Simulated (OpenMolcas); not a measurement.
# AlHCl2 (SMILES [Cl][AlH][Cl]) at 6 levels

Aim: a comparison of 6 runs (B3LYP/STO-3G, PBE/STO-3G, UB3LYP/STO-3G, r2SCAN/STO-3G, MP2/STO-3G, CISD/STO-3G) of AlHCl2. 

The results are computed with OpenMolcas 26.06.

2 further runs of the same task are left out: 1 for a known fault of the program, 1 set aside as unsound or not needed.

## Step 1: The molecule

AlHCl2: 4 atoms, total charge 0, spin state singlet. SMILES: `[Cl][AlH][Cl]`. The Al2–H4 distance was set to 2.663 Å, away from the relaxed value. At this shape a bond of the SMILES string is far longer than usual.

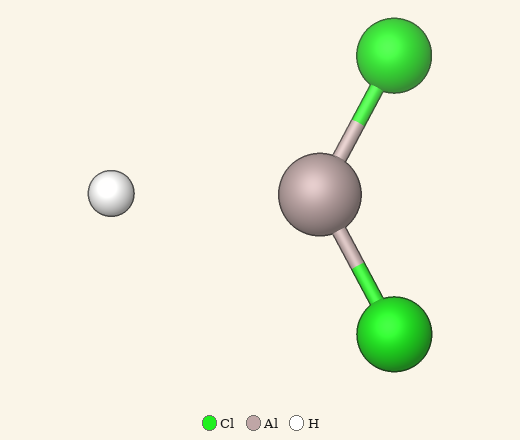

Viewed from a chosen angle; chlorine green, aluminium light grey, hydrogen white.

## Step 2: A single-point energy at B3LYP/STO-3G (run 1)

The input, struct.xyz:

```xyz
4

Cl    -2.141540     0.042721     1.608311
Al    -0.831720    -0.602079     0.207951
Cl    -1.027070    -2.336049    -0.815729
H      1.282300     0.928070    -0.320760
```

The input, run.inp:

```
&GATEWAY
  BASLIB=$CurrDir
  COORD=struct.xyz
  BASIS=STO-3G
  GROUP=NoSym

&SEWARD
  GRIDINPUT
  Grid=UltraFine
  End of Grid

&SCF
  KSDFT=B3LYP
  THRESHOLDS=1e-10 1e-07 1e-07 1e-05
  PRORBITALS=1 1
```

The basis set STO-3G is read from a file made from the Basis Set Exchange's data (not shown).

Run with:

```sh
$ export MOLCAS_MEM=1860
$ pymolcas run.inp > run.log
```

Standard output:

```text
--- Start Module: gateway ---
[...]
--- Stop Module: gateway /rc=_RC_ALL_IS_WELL_ ---
--- Start Module: seward ---
[...]
      Basis functions           28
--- Stop Module: seward /rc=_RC_ALL_IS_WELL_ ---
[...]
--- Start Module: scf ---
[...]
       Convergence after  12 Iterations
[...]
::    Total KS-DFT energy                           -1150.4605617799
[...]
      Total spin, S                                     0.0000000000
[...]
      Total electronic charge=   48.000000
      Total            charge=   -0.000000
[...]
      Dipole Moment (debye):
      Origin of the operator (angstrom)=   -1.3474   -0.9753    0.3370
                   X=  6.5082E-01               Y=  4.7066E-01               Z= -1.6313E-01           Total=  8.1957E-01
      Quadrupole Moment (debye*angstrom):
[...]
--- Stop Module: scf /rc=_RC_ALL_IS_WELL_ ---
[...]
```

Run time: 11 s. Hardware: 1 thread of AMD EPYC 7R43 (Zen 3), shared host; peak memory 0.37 GiB.

## Step 3: The energy at PBE/STO-3G (run 2)

struct.xyz is that of step 2.

The input, run.input:

```
* AlCl2H Kohn-Sham DFT

&gateway
  baslib=$CurrDir
  coord=struct.xyz
  basis=STO-3G
  group=NoSym

&seward
  gridinput
  Grid=UltraFine
  End of Grid

&scf
  ksdft=PBE
  thresholds=1e-10 1e-07 1e-07 1e-05
  prorbitals=1 1
```

The basis set STO-3G is read from a file made from the Basis Set Exchange's data (not shown).

Run with:

```sh
$ export MOLCAS_MEM=1860
$ pymolcas run.input > run.log
```

Standard output:

```text
--- Start Module: gateway ---
[...]
--- Stop Module: gateway /rc=_RC_ALL_IS_WELL_ ---
--- Start Module: seward ---
[...]
      Basis functions           28
--- Stop Module: seward /rc=_RC_ALL_IS_WELL_ ---
[...]
--- Start Module: scf ---
[...]
       Convergence after  17 Iterations
[...]
::    Total KS-DFT energy                           -1149.9161452253
[...]
      Total spin, S                                     0.0000000000
[...]
      Total electronic charge=   48.000000
      Total            charge=   -0.000000
[...]
      Dipole Moment (debye):
      Origin of the operator (angstrom)=   -1.3474   -0.9753    0.3370
                   X=  6.2547E-01               Y=  4.5235E-01               Z= -1.5676E-01           Total=  7.8766E-01
      Quadrupole Moment (debye*angstrom):
[...]
--- Stop Module: scf /rc=_RC_ALL_IS_WELL_ ---
[...]
```

It took 12 s on 1 thread of AMD EPYC 7R43 (Zen 3), shared host; peak memory 0.37 GiB.

## Step 4: A single-point energy at UB3LYP/STO-3G (run 3)

struct.xyz is that of step 3.

The input, run.inp:

```
* AlCl2H Kohn-Sham DFT
>>> EXPORT MOLCAS_PRINT=2

&GATEWAY
  BasLib=$CurrDir
  Coord=struct.xyz
  Basis=STO-3G
  Group=NoSym

&SEWARD
  GridInput
  Grid=UltraFine
  End of Grid

&SCF
  UHF
  KSDFT=B3LYP
  Thresholds=1e-10 1e-07 1e-07 1e-05
  Scramble=0.25
  PrOrbitals=1 1
```

The basis set STO-3G is read from a file made from the Basis Set Exchange's data (not shown).

Run with:

```sh
$ export MOLCAS_MEM=1860
$ pymolcas run.inp > run.log
```

Standard output:

```text
--- Start Module: gateway ---
[...]
--- Stop Module: gateway /rc=_RC_ALL_IS_WELL_ ---
--- Start Module: seward ---
[...]
      Basis functions           28
--- Stop Module: seward /rc=_RC_ALL_IS_WELL_ ---
[...]
--- Start Module: scf ---
[...]
       Convergence after  23 Iterations
[...]
::    Total KS-DFT energy                           -1150.4693282055
[...]
      Total spin, S                                     0.3799858846
[...]
      Total electronic charge=   48.000000
      Total            charge=   -0.000000
[...]
      Dipole Moment (debye):
      Origin of the operator (angstrom)=   -1.3474   -0.9753    0.3370
                   X=  1.1912E+00               Y=  8.6185E-01               Z= -2.9824E-01           Total=  1.5002E+00
      Quadrupole Moment (debye*angstrom):
[...]
--- Stop Module: scf /rc=_RC_ALL_IS_WELL_ ---
[...]
```

It took 16 s on 1 thread of AMD EPYC 7R43 (Zen 3), shared host; peak memory 0.37 GiB.

Runs 4 to 5 aren't shown in full; the table further down has their settings and results.

## Step 5: A single-point energy at CISD/STO-3G (run 6)

struct.xyz is that of step 4.

The input, run.input:

```
>>> EXPORT MOLCAS_PRINT=2
&GATEWAY
BasLib=$CurrDir
Coord=struct.xyz
Basis=STO-3G
Group=NoSym
&SEWARD
&SCF
Thresholds=1e-10 1e-07 1e-07 1e-05
PrOrbitals=1 1
&MOTRA
Frozen=15
&GUGA
Electrons=18
Spin=1
Inactive=9
Active=0
CIAll=1
&CPF
SDCI
```

The basis set STO-3G is read from a file made from the Basis Set Exchange's data (not shown).

Run with:

```sh
$ export MOLCAS_MEM=1860
$ pymolcas run.input > run.log
```

Standard output:

```text
--- Start Module: gateway ---
[...]
--- Stop Module: gateway /rc=_RC_ALL_IS_WELL_ ---
[...]
      Basis functions           28
[...]
       Convergence after  11 Iterations
[...]
::    Total SCF energy                              -1148.7040557981
[...]
      Total spin, S                                     0.0000000000
[...]
      *** WARNING: Default frozen orbitals is overwritten by user input.
      *** Default values:  12
[...]
--- Start Module: guga ---
[...]
--- Stop Module: guga /rc=_RC_ALL_IS_WELL_ ---
--- Start Module: cpf ---
[...]
      Active orbitals                            0       0
[...]
      Spin quantum number                      0.0
[...]
     FINAL CI ENERGY         -1148.81960557
     FINAL CORRELATION ENERGY   -0.11554977  REFERENCE ENERGY   -1148.70405580
[...]
     REL. CI ENERGY          -1148.81960557
[...]
      Total electronic charge=   48.000000
      Total            charge=    0.000000
[...]
      Dipole Moment (debye):
      Origin of the operator (angstrom)=   -1.3474   -0.9753    0.3370
                   X=  1.8195E+00               Y=  1.3166E+00               Z= -4.5540E-01           Total=  2.2916E+00
      Quadrupole Moment (debye*angstrom):
[...]
--- Stop Module: cpf /rc=_RC_ALL_IS_WELL_ ---
[...]
```

Run time: 6.3 s. Hardware: 1 thread of AMD EPYC 7R43 (Zen 3), shared host; peak memory 0.36 GiB.

## Step 6: All runs side by side

| run | level | scramble | integration grid | energy (Eh) | dipole moment (D) of the reference | HOMO energy (eV) | LUMO energy (eV) | wall time |
| --- | --- | --- | --- | --- | --- | --- | --- | --- |
| 1 | B3LYP/STO-3G | – | UltraFine | -1150.460562 | 0.82 | -4.27 | -0.28 | 11 s |
| 2 | PBE/STO-3G | – | UltraFine | -1149.916145 | 0.79 | -3.44 | -0.75 | 12 s |
| 3 | UB3LYP/STO-3G | 0.25 | UltraFine | -1150.469328 | 1.50 | -3.90 | -0.09 | 16 s |
| 4 | r2SCAN/STO-3G | – | UltraFine | -1150.429336 | 0.73 | -3.65 | -0.71 | 13 s |
| 5 | MP2/STO-3G | – | – | -1148.777067 | 0.89 | -6.23 | 3.23 | 5.4 s |
| 6 | CISD/STO-3G | – | – | -1148.819606 | 0.89 | -6.23 | 3.23 | 6.3 s |

## Step 7: Summary of results

```
                                           quantity           value
                                run 6: total energy  -1148.81961 Eh
          run 6: dipole moment (mean-field density)          0.89 D
         run 6: HOMO energy (Hartree–Fock orbitals)        -6.23 eV
         run 6: LUMO energy (Hartree–Fock orbitals)         3.23 eV
       run 6: HOMO–LUMO gap (Hartree–Fock orbitals)         9.46 eV
run 6: correlation energy (15 core orbitals frozen)      -115.5 mEh
```

What this shows: Over runs 1, 2, 3, 4 the dipole moment (its size) runs from 0.73 D (r2SCAN/STO-3G) to 1.50 D (UB3LYP/STO-3G). Over runs 1, 2, 3, 4 the HOMO–LUMO gap runs from 2.70 eV (PBE/STO-3G) to 3.99 eV (B3LYP/STO-3G). Totals of different functionals can't be ranked against each other. In runs 1, 2, 3, 4, 5, 6 the basis is minimal, so the values are rough. Spin contamination of the reference: run 3 ⟨S²⟩ = 0.52. All runs together took 63 s, the longest 16 s.
